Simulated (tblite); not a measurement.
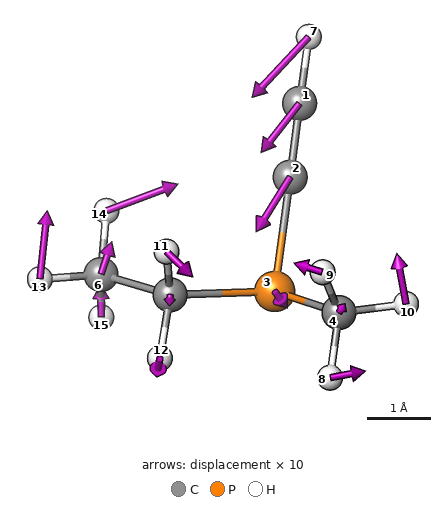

This is a relaxation of C$_{5}$H$_{9}$P. The starting structure is drawn; purple arrows show the displacements, 10 times their true length. The two geometries are superimposed by the best rigid fit.

The picture is a ball-and-stick view, seen at a tilt.

Computed with GFN2-xTB geometry optimisation, gas phase in tblite. 

What did the optimiser do to the structure, and how much energy did it gain?

After 56 geometry steps the energy has fallen by 0.111 eV. The largest move after the best rigid fit is that of an H atom, 0.14 Å. Largest moves by element: H 0.14 Å, C 0.11 Å, P 0.04 Å. Some distances before and after: C–P 1.841 → 1.770 Å, C–P 1.838 → 1.871 Å, C–H 1.072 → 1.051 Å, C–H 1.105 → 1.089 Å. Among the angles between lasting bonds that change: C–C–P 178.5° → 174.7°, C–P–C 99.9° → 96.9°. Cost: 0.44 s on 1 thread of Arm Neoverse N1 (shared host).
